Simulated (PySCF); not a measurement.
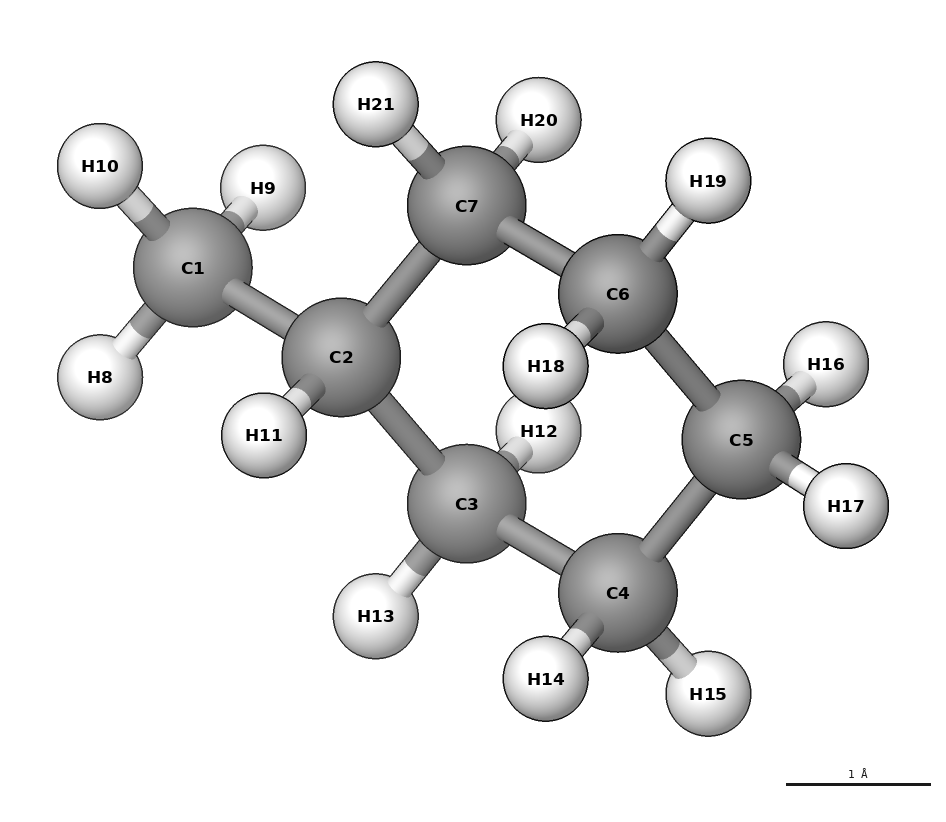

Atoms carry their numbers in the input. Computed geometry: PBE0-D3(BJ)/def2-SVP optimisation. No frequency run is at hand to confirm it as a minimum.

Question: What is the geometry at C4?

Answer: C4 has 4 neighbours (C3 at 1.52, C5 at 1.52, H14 at 1.11, H15 at 1.10 Å); the arrangement is tetrahedral.

Question: How are the neighbours of atom 2 arranged?

Answer: C2 has 4 neighbours (C1 at 1.52, C3 at 1.53, C7 at 1.53, H11 at 1.11 Å); the arrangement is tetrahedral.

Question: What is the geometry at C5?

Answer: C5 has 4 neighbours (C4 at 1.52, C6 at 1.52, H16 at 1.11, H17 at 1.10 Å); the arrangement is tetrahedral.

Question: What is the geometry at C1?

Answer: C1 has 4 neighbours (C2 at 1.52, H8 at 1.10, H9 at 1.10, H10 at 1.10 Å); the arrangement is tetrahedral.

Question: What is the dihedral angle C5–C6–C7–C2?

Answer: 55° in size, that is gauche.

The PBE0-D3(BJ)/def2-SVP geometry optimisation behind this (21 atoms in its input) took 31 s (wall time) on one thread (processor not recorded).
